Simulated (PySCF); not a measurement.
## What a change does: single-point calculation on C₃H₉Ra

System: C₃H₉Ra, charge −1.
Method of run 1: RKS wB97X, Ra CRENBL with ECP78, C def2-SVP, H def2-SVP; non-relativistic Hamiltonian with a scalar-relativistic core potential; density fitting (PySCF 2.14.0).

Text and figures count atoms from 1; the logs count them from 0 in places.

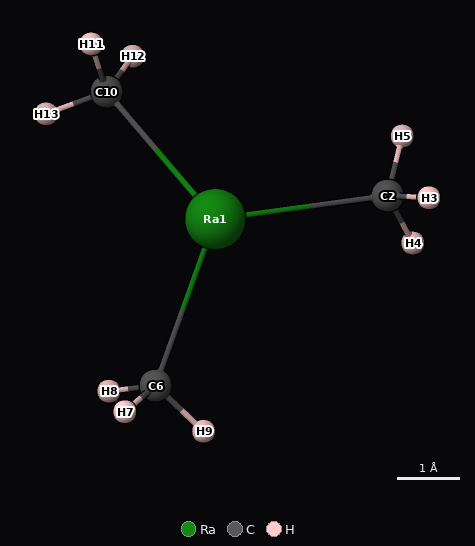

**Figure 1.** The structure (ball-and-stick view, seen on its broad side; atoms are numbered from 1 in the order of the input). Sticks mark near contacts.

## Input file, run 1
```python
mol = gto.M(atom='''
Ra     0.00000     0.00000    -0.68097
C      2.82986    -0.00448     0.00513
H      3.49791     0.25062    -0.85142
H      3.10093     0.73374     0.79325
H      3.21839    -0.97819     0.38135
C     -1.41105     2.45297     0.00513
H     -1.96600     2.90397    -0.85142
H     -2.18590     2.31862     0.79325
H     -0.76206     3.27631     0.38135
C     -1.41881    -2.44849     0.00513
H     -1.53191    -3.15459    -0.85142
H     -0.91503    -3.05235     0.79325
H     -2.45633    -2.29811     0.38135''',
    basis={'Ra': 'CRENBL', 'C': 'def2-SVP', 'H': 'def2-SVP'},
    ecp={'Ra': 'CRENBL'},
    charge=-1, spin=0)
mf = dft.RKS(mol, xc='WB97X')
mf.grids.atom_grid = (75, 302)  # f atoms: at least (60, 302), unpruned
mf = mf.density_fit()  # Ra AutoAux, C def2-universal-JKFIT, H def2-universal-JKFIT
mf.conv_tol = 1e-08; mf.max_cycle = 55
mf.kernel(dm0)
```

The script is an equivalent of the set-up of the self-consistent field. The run itself was carried out by a driver, which started from the orbitals of the step before it where there was one and computed the further properties.

Launched with:
```bash
OMP_NUM_THREADS=2 python <driver script>
```

Hardware: 2 threads of Intel Xeon (Sapphire Rapids), 64 GiB of memory available, shared host.

## Output (run 1)
```
init E= -143.62848232864
  HOMO = -0.105558494840747  LUMO = 0.123559618607359  gap/eV = 6.23462
cycle= 1 E= -143.631599746278  delta_E= -0.00312  |g|= 0.0184  |ddm|= 0.484
  HOMO = -0.105461048765965  LUMO = 0.125241804207477  gap/eV = 6.27774
cycle= 2 E= -143.631967871004  delta_E= -0.000368  |g|= 0.00742  |ddm|= 0.0966
  HOMO = -0.107109832660169  LUMO = 0.126377947655167  gap/eV = 6.35353
cycle= 3 E= -143.632031026282  delta_E= -6.32e-05  |g|= 0.00514  |ddm|= 0.044
  HOMO = -0.10652644375273  LUMO = 0.127102186660506  gap/eV = 6.35736
cycle= 4 E= -143.632049469244  delta_E= -1.84e-05  |g|= 0.000814  |ddm|= 0.0176
  HOMO = -0.106553113814394  LUMO = 0.127318725023658  gap/eV = 6.36398
cycle= 5 E= -143.632050934399  delta_E= -1.47e-06  |g|= 0.000239  |ddm|= 0.0115
  HOMO = -0.106515281564676  LUMO = 0.127390588800544  gap/eV = 6.36490
cycle= 6 E= -143.632051028228  delta_E= -9.38e-08  |g|= 6.92e-05  |ddm|= 0.00476
  HOMO = -0.10651046008727  LUMO = 0.127394328610443  gap/eV = 6.36487
cycle= 7 E= -143.632051036871  delta_E= -8.64e-09  |g|= 2.53e-05  |ddm|= 0.00172
  HOMO = -0.106513581565975  LUMO = 0.127391790291266  gap/eV = 6.36489
Extra cycle  E= -143.632051037691  delta_E= -8.19e-10  |g|= 1.17e-05  |ddm|= 0.000244
converged SCF energy = -143.632051037691
```

For run 2 the input was changed thus:
```diff
-mf = dft.RKS(mol, xc='WB97X')
+mf = dft.RKS(mol, xc='B3LYP')
```

Predict how the results change.

The total energies belong to different methods, so their difference says nothing on which is more stable or more accurate. The largest force goes from 0.049 to 0.132 eV/Å. The HOMO goes from −2.90 to −0.40 eV. The LUMO goes from 3.47 to 2.10 eV. The functional changes from WB97X to B3LYP. The SCF takes 6 iterations against 7.

## Output (run 2)
```
init E= -143.687088128147
  HOMO = -0.0125834381857738  LUMO = 0.079124135289435  gap/eV = 2.49549
cycle= 1 E= -143.688580137922  delta_E= -0.00149  |g|= 0.0115  |ddm|= 0.298
  HOMO = -0.0132852030316186  LUMO = 0.0773909993738151  gap/eV = 2.46743
cycle= 2 E= -143.688548556992  delta_E= 3.16e-05  |g|= 0.0165  |ddm|= 0.173
  HOMO = -0.0147555194285598  LUMO = 0.0772329181615969  gap/eV = 2.50313
cycle= 3 E= -143.688628799021  delta_E= -8.02e-05  |g|= 0.00122  |ddm|= 0.0417
  HOMO = -0.0145788384084006  LUMO = 0.0772327060631319  gap/eV = 2.49832
cycle= 4 E= -143.68862926403  delta_E= -4.65e-07  |g|= 0.000629  |ddm|= 0.00731
  HOMO = -0.0146383659130706  LUMO = 0.0772207420866469  gap/eV = 2.49961
cycle= 5 E= -143.688629384626  delta_E= -1.21e-07  |g|= 6.23e-05  |ddm|= 0.00161
  HOMO = -0.0146528662164915  LUMO = 0.0772001643404057  gap/eV = 2.49945
cycle= 6 E= -143.688629386998  delta_E= -2.37e-09  |g|= 2.75e-05  |ddm|= 0.000949
  HOMO = -0.0146555062178862  LUMO = 0.0772005119354073  gap/eV = 2.49953
Extra cycle  E= -143.688629387101  delta_E= -1.03e-10  |g|= 2.79e-05  |ddm|= 0.000271
converged SCF energy = -143.688629387101
```

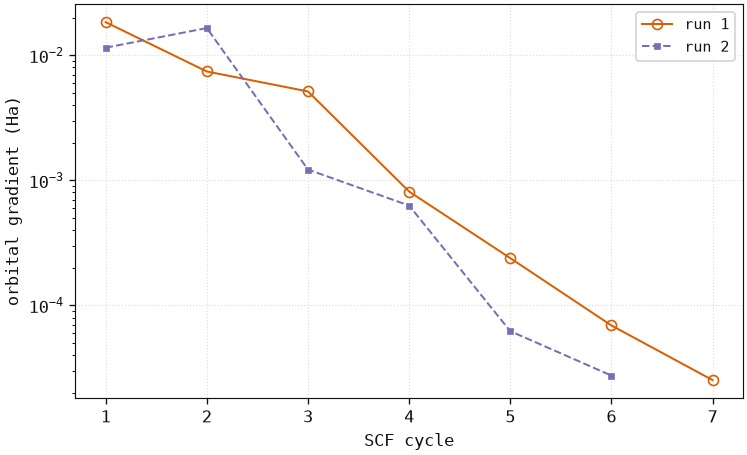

**Figure 2.** Convergence of the two runs: orbital gradient against the SCF cycle. Run 1 takes 7 cycles in all, and run 2 takes 6.

## The two runs side by side

| quantity | run 1 | run 2 |
| --- | --- | --- |
| outcome | converged | converged |
| total energy (hartree) | −143.632051 | −143.688629 |
| HOMO (eV) | −2.90 | −0.40 |
| LUMO (eV) | 3.47 | 2.10 |
| largest force (eV/Å) | 0.049 | 0.132 |
| SCF iterations | 7 | 6 |
| basis functions | 127 | 127 |
| wall time (shared host) | 10 s | 8.5 s |
